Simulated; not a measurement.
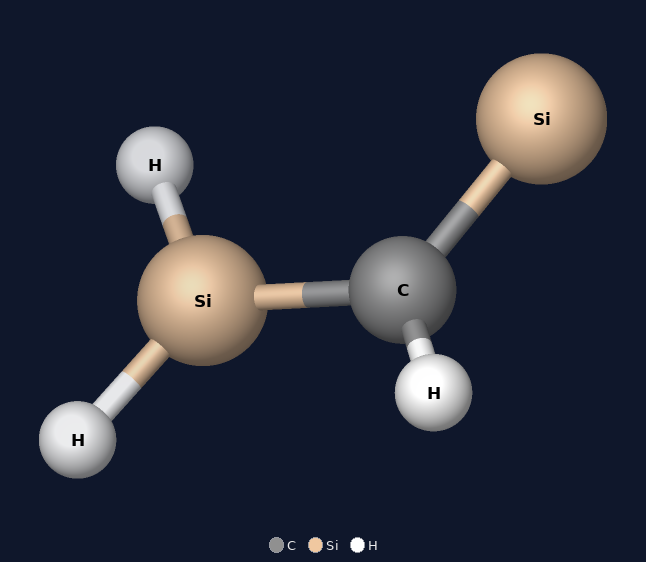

State: charge +1, singlet. The geometry was computed by an optimisation with PBE0-D4/def2-TZVP. No frequency run is at hand to confirm it as a minimum. Method: RKS PBE0-D4/def2-TZVPP.

What does the calculation give?

The species is CH₃Si₂⁺.
- HOMO energy (Kohn–Sham orbital): −13.28 eV
- LUMO energy (Kohn–Sham orbital): −8.14 eV
- HOMO–LUMO gap: 5.14 eV

Run time: the PBE0-D4/def2-TZVPP run behind this (6 atoms in its input) took 1.8 s (wall time) on 2 threads of Arm Neoverse V2. The host was shared, and the program was a development build.
